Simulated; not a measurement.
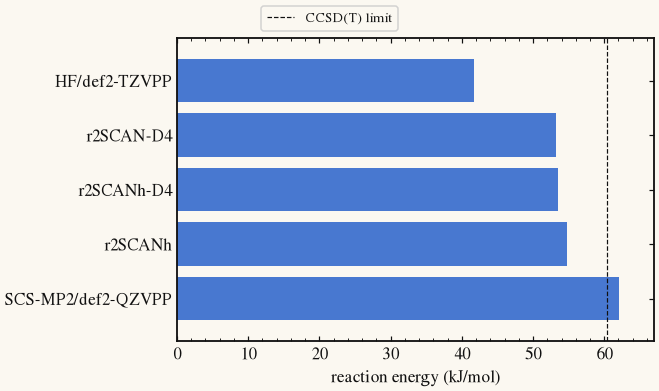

Electronic reaction energy of C₂H₅FMg (C[CH2][Mg][F]) + InH₃O ([OH][InH2]) → C₂H₇InO (CC[O][InH2]) + MgHF ([F][MgH]) (SMILES in brackets) at several levels (functionals in def2-TZVPP unless a basis is named), isolated molecules at PBE0-D4 triple-zeta geometries, minima by their frequencies, no zero-point or thermal terms. The line is frozen-core CCSD(T) at the basis limit (MP2 extrapolated from triple and quadruple zeta, plus CCSD(T) less MP2 in a smaller set). No dispersion term is added to r2SCANh. The distance of SCS-MP2/def2-QZVPP to the limit includes basis error. Core potentials past Kr.

> Which level comes closest to the line (CCSD(T) limit), and which misses most?

Closest SCS-MP2/def2-QZVPP (62.1 kJ/mol), against 60.5 kJ/mol; farthest HF/def2-TZVPP (41.7 kJ/mol).

> Give the values.

| level | kJ/mol | less CCSD(T) limit |
| --- | --- | --- |
| HF/def2-TZVPP | 41.7 | −18.8 |
| r2SCAN-D4 | 53.3 | −7.2 |
| r2SCANh-D4 | 53.4 | −7.0 |
| r2SCANh | 54.7 | −5.7 |
| SCS-MP2/def2-QZVPP | 62.1 | 1.6 |
| CCSD(T) limit | 60.5 | 0.0 |

Known limits of this run: outer-core shells are correlated without core-valence functions, which makes the correlated values less sure; spin-orbit coupling is left out, and with In it can shift these values; one conformer of each flexible molecule.
